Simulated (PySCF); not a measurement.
# Tc(OH)2: structure of the quartet

Aim: relax Tc(OH)2 as a quartet from a hand-made bent geometry, check by its vibrations whether the end is a minimum, and collect its spectrum and constants.

Method: B3LYP, basis Tc def2-SVP with ECP28, O def2-SVP, H def2-SVP, scalar-relativistic core potentials, no spin–orbit coupling, density fitting; program: PySCF 2.14.0.

### Step 1. The starting structure

5 atoms, charge 0, spin multiplicity 4.

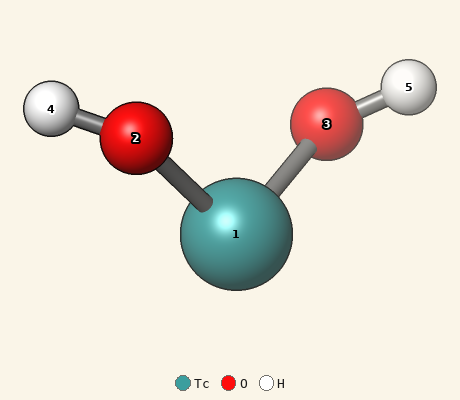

As it starts; technetium teal, oxygen red, hydrogen white; atoms are numbered from 1 in the order of the file.

Coordinates in bohr (charge 0 multiplicity 4):
```
Tc    0.0000    0.0000    0.0000
O     2.9567    0.0000    2.0702
O    -2.9567    0.0000    2.0702
H     3.9119   -1.3897    2.7392
H    -3.9119    1.3897    2.7392
```

### Step 2. First SCF at the start

One driver script runs all steps and calls PySCF; scf.py shows how it sets up the SCF of each step. The optimiser is the driver's own. After this first run the driver tries any further starts and a stability analysis.

scf.py reads:

```python
from pyscf import gto, scf, dft
mol = gto.M(atom='''
Tc     0.000000     0.000000     0.000000
O      1.564600     0.000000     1.095500
O     -1.564600     0.000000     1.095500
H      2.070100    -0.735400     1.449500
H     -2.070100     0.735400     1.449500''',
    basis={'Tc': 'def2-SVP', 'O': 'def2-SVP', 'H': 'def2-SVP'},
    ecp={'Tc': 'def2-SVP'},
    charge=0, spin=3)
mf = dft.UKS(mol, xc='B3LYP')
mf.grids.atom_grid = (50, 194)
aux = {'Tc': 'def2-universal-JKFIT', 'O': 'def2-universal-JKFIT', 'H': 'def2-universal-JKFIT'}
mf = mf.density_fit(auxbasis=aux)
mf.conv_tol = 1e-08
mf.diis_space = 10
mf.max_cycle = 60
mf.init_guess = 'minao'
mf.verbose = 4
mf.kernel()
```

Started as:

```sh
OMP_NUM_THREADS=2 python axn.py task.json out
```

Output:

```text
init E= -223.912210056388
[... the frontier-level lines of each cycle are left out ...]
cycle= 1 E= -232.000274679854  delta_E= -8.09  |g|= 0.868  |ddm|= 2.27
cycle= 2 E= -229.304438301956  delta_E=  2.7  |g|= 2.46  |ddm|= 2.37
cycle= 3 E= -232.218056184321  delta_E= -2.91  |g|= 0.39  |ddm|= 2.04
cycle= 4 E= -232.290047701758  delta_E= -0.072  |g|= 0.175  |ddm|= 0.645
cycle= 5 E= -232.308593105467  delta_E= -0.0185  |g|= 0.0424  |ddm|= 0.266
cycle= 6 E= -232.309342581016  delta_E= -0.000749  |g|= 0.0118  |ddm|= 0.0372
cycle= 7 E= -232.309423934961  delta_E= -8.14e-05  |g|= 0.00338  |ddm|= 0.015
cycle= 8 E= -232.309434964636  delta_E= -1.1e-05  |g|= 0.000885  |ddm|= 0.0082
cycle= 9 E= -232.309436520555  delta_E= -1.56e-06  |g|= 0.000252  |ddm|= 0.00344
cycle= 10 E= -232.309436940201  delta_E= -4.2e-07  |g|= 0.000138  |ddm|= 0.00206
cycle= 11 E= -232.309437215719  delta_E= -2.76e-07  |g|= 0.000106  |ddm|= 0.00186
cycle= 12 E= -232.309437540126  delta_E= -3.24e-07  |g|= 6.66e-05  |ddm|= 0.00318
cycle= 13 E= -232.309437691035  delta_E= -1.51e-07  |g|= 2.08e-05  |ddm|= 0.0036
cycle= 14 E= -232.309437693696  delta_E= -2.66e-09  |g|= 4.07e-06  |ddm|= 0.000457
Extra cycle  E= -232.309437693708  delta_E= -1.22e-11  |g|= 6.69e-06  |ddm|= 1.52e-05
converged SCF energy = -232.309437693708  <S^2> = 3.7570556  2S+1 = 4.0035263
```

This step, with its further starts and checks, took 18 s on 2 threads of Intel Xeon Platinum 8488C (Sapphire Rapids), shared host.

Energies from each starting density:

```csv
start,energy (Eh)
the minimal-basis guess,-232.309438
a thermally smeared density,-232.311701
a smeared PBE density,-232.311701
```

The first run landed in a state that is too high. Following the other starts and the instabilities gains 5.9 kJ/mol (-232.31170 Eh), and the work goes on from there.

### Step 3. Bent start, quartet: relaxation

The program finds C2 symmetry in the start, which this walk keeps.

scf.py, as its differences from that of step 2:

```diff
@@ -3,5 +3,5 @@
-Tc     0.000000     0.000000     0.000000
-O      1.564600     0.000000     1.095500
-O     -1.564600     0.000000     1.095500
-H      2.070100    -0.735400     1.449500
-H     -2.070100     0.735400     1.449500''',
+Tc     0.000000     0.000000    -0.285650
+O      1.564600    -0.000000     0.809850
+O     -1.564600     0.000000     0.809850
+H      2.070100    -0.735400     1.163850
+H     -2.070100     0.735400     1.163850''',
@@ -18 +17,0 @@
-mf.init_guess = 'minao'
```

The optimiser's trace:

```csv
step,energy (Eh),change (kJ/mol),largest symmetric gradient (Eh/bohr)
0,-232.311701,0.00,0.04419
1,-232.320186,-22.28,0.01807
2,-232.323060,-29.82,0.01070
3,-232.325121,-35.23,0.00717
4,-232.325985,-37.50,0.01076
5,-232.326589,-39.09,0.00893
6,-232.327175,-40.63,0.00727
7,-232.329202,-45.95,0.00465
8,-232.329637,-47.09,0.00832
9,-232.329839,-47.62,0.00515
10,-232.329931,-47.86,0.00163
11,-232.329986,-48.01,0.00099
12,-232.329994,-48.03,0.00026
13,-232.329995,-48.03,0.00013
```

The walk took 50 s.

Positions (Å) and forces (eV/Å) along the way:

```
step 0
Tc   0.000   0.000  -0.286   0.000   0.000   2.272
O    1.565   0.000   0.810  -0.683   0.800  -1.208
O   -1.565   0.000   0.810   0.683  -0.800  -1.208
H    2.070  -0.735   1.164  -0.156  -0.548   0.072
H   -2.070   0.735   1.164   0.156   0.548   0.072
step 1
Tc   0.000   0.000  -0.236   0.000   0.000   0.929
O    1.604   0.033   0.726   0.402  -0.575   0.103
O   -1.604  -0.033   0.726  -0.402   0.575   0.103
H    1.991  -0.732   1.223  -0.612   0.695  -0.568
H   -1.991   0.732   1.223   0.612  -0.695  -0.568
step 7
Tc   0.000   0.000   0.194  -0.001   0.000   0.164
O    1.819   0.004   0.676  -0.074  -0.239  -0.037
O   -1.819  -0.004   0.676   0.074   0.239  -0.037
H    2.233  -0.791   1.058  -0.009   0.197  -0.045
H   -2.233   0.791   1.058   0.009  -0.198  -0.045
step 13
Tc   0.000   0.000   0.286   0.000   0.000   0.007
O    1.837  -0.055   0.654  -0.003  -0.001   0.000
O   -1.837   0.055   0.654   0.003   0.001   0.000
H    2.349  -0.785   1.034  -0.003   0.001  -0.003
H   -2.349   0.785   1.034   0.003  -0.001  -0.003
```

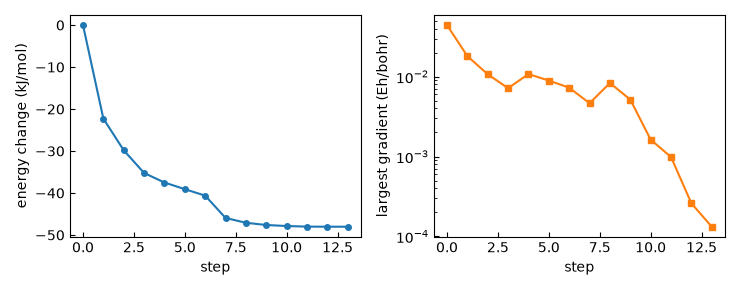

Energy and largest gradient along the walk.

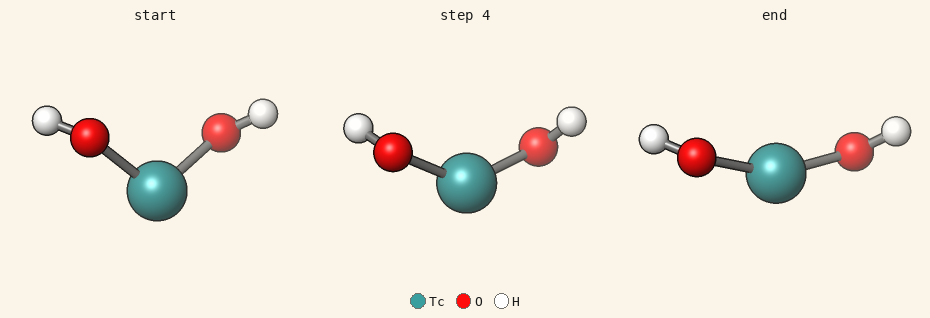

Start and end of the relaxation, with a step between.

End point (C2, 13 steps, 48.0 kJ/mol gained): O–H 0.969 Å (×2), Tc–O 1.874 Å (×2); H–O–Tc 128.1° (×2), O–Tc–O 157.4°.

### Step 4. Hessian and properties

On the finer grid the gradient is checked again; gradients at displacements of ±0.02 bohr then give force constants and infrared intensities.

scf.py, as its differences from that of step 3:

```diff
@@ -3,5 +3,5 @@
-Tc     0.000000     0.000000    -0.285650
-O      1.564600    -0.000000     0.809850
-O     -1.564600     0.000000     0.809850
-H      2.070100    -0.735400     1.163850
-H     -2.070100     0.735400     1.163850''',
+Tc     0.000000     0.000000    -0.095959
+O      1.837328    -0.054692     0.268764
+O     -1.837328     0.054692     0.268764
+H      2.349831    -0.785420     0.644740
+H     -2.349831     0.785420     0.644740''',
@@ -12 +12 @@
-mf.grids.atom_grid = (50, 194)
+mf.grids.atom_grid = (75, 302)
@@ -15 +15 @@
-mf.conv_tol = 1e-08
+mf.conv_tol = 1e-10
```

The driver hands on the density of the step before, so the log starts near convergence.

Log of the central SCF (cycles and frontier levels):

```text
init E= -232.329965905425
[... the frontier-level lines of each cycle are left out ...]
cycle= 1 E= -232.329965905434  delta_E= -8.98e-12  |g|= 1.17e-06  |ddm|= 7.47e-06
Extra cycle  E= -232.329965905437  delta_E= -2.96e-12  |g|= 1.65e-06  |ddm|= 5.96e-06
converged SCF energy = -232.329965905437  <S^2> = 3.7613409  2S+1 = 4.0056664
```

The whole step took 2.4 min.

Geometry: C2; O–H 0.968 Å (×2), Tc–O 1.874 Å (×2); H–O–Tc 128.1° (×2), O–Tc–O 157.6°.

Harmonic modes (main isotopes):

```csv
symmetry,ω (cm⁻¹),IR (km/mol),μ (u)
a,95,4.8,4.06
b,257,45.2,1.52
a,406,142,1.16
b,522,314,1.10
a,639,13.2,1.41
a,686,20.8,4.48
b,715,210,11.53
b,3801,197,1.07
a,3802,27.8,1.07
```

All wavenumbers are real: a minimum.

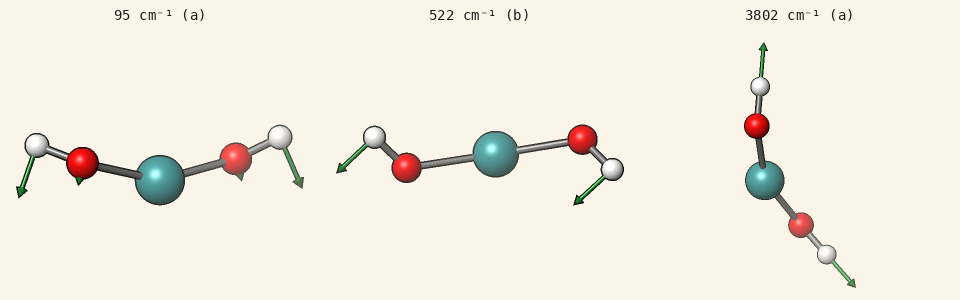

Displacements of 3 of the modes, as arrows (one member where a mode is degenerate).

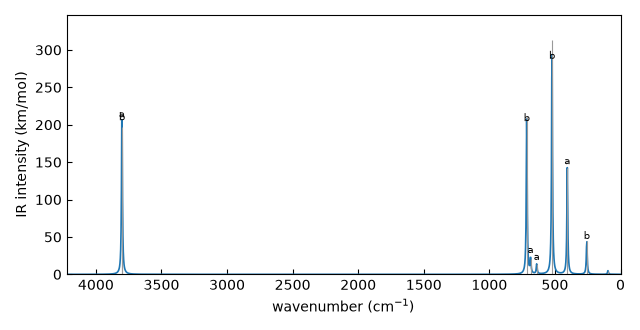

The harmonic infrared spectrum (widths in cm⁻¹). Lines are broadened to a width of 8 cm⁻¹ (Lorentzian).

Properties at this point:

* Dipole moment: 0.88 D
* Highest occupied level: -5.10 eV
* Lowest empty level: -2.77 eV
* Rotational constants: 3.378, 0.1399, 0.1364 cm⁻¹
* Zero-point energy: 65.3 kJ/mol
* Principal polarisabilities: 39.9, 44.0, 55.3 bohr³
* Atomisation energy without zero-point energy: 1615 kJ/mol
* Principal traceless quadrupole moments about the centre of mass: -9.05, -2.20, 11.25 D Å
* Entropy at 298.15 K and 1 bar (electronic part: spin only): 303.3 J/(mol K)
* Heat capacity Cp at 298.15 K: 70.8 J/(mol K)
* Enthalpy at 298.15 K above 0 K: 15.42 kJ/mol
* Rotational symmetry number: 2
* Spin squared ⟨S²⟩: 3.761

Charges (e) and bond orders:

```json
{"atom": "Tc1", "Mulliken": "0.49", "Löwdin": "0.07", "polar tensor": "0.91", "spin (Mulliken)": "2.96", "Mayer order to Tc1": "–"}
{"atom": "O2,3", "Mulliken": "-0.45", "Löwdin": "-0.14", "polar tensor": "-0.77", "spin (Mulliken)": "0.00", "Mayer order to Tc1": "1.18"}
{"atom": "H4,5", "Mulliken": "0.20", "Löwdin": "0.10", "polar tensor": "0.31", "spin (Mulliken)": "0.02", "Mayer order to Tc1": "0.03"}
```

Mulliken populations on Tc1 (outside its core potential): s 2.66, p 6.30, d 5.52, f 0.02.

### Step 5. Outcome

| quantity | value |
| --- | --- |
| minimum | quartet, C2 |
| geometry | O–H 0.968 Å (×2), Tc–O 1.874 Å (×2); H–O–Tc 128.1° (×2), O–Tc–O 157.6° |
| wavenumbers (cm⁻¹) | 95 (a), 257 (b), 406 (a), 522 (b), 639 (a), 686 (a), 715 (b), 3801 (b), 3802 (a) |
| dipole moment | 0.88 D |
| highest occupied, lowest empty level (either spin) | -5.10, -2.77 eV |
| polar-tensor charge of Tc1 | +0.91 e |
| zero-point energy | 65.3 kJ/mol |
| entropy at 298.15 K | 303.3 J/(mol K) |
| atomisation energy (no zero-point energy) | 1615 kJ/mol |
| ⟨S²⟩ | 3.761 |

The bent start keeps its C2 symmetry and ends in a minimum. In the infrared the band at 522 cm⁻¹ (b) leads. Most of the spin sits on Tc1 (Mulliken spin 2.96, against 3 for the whole molecule). The first SCF alone would have been 6 kJ/mol too high. Only this shape and spin were tried, so other structures or states may lie lower. One determinant may miss the lowest occupation of an open d or f shell.

The search up to here took 3.5 min.
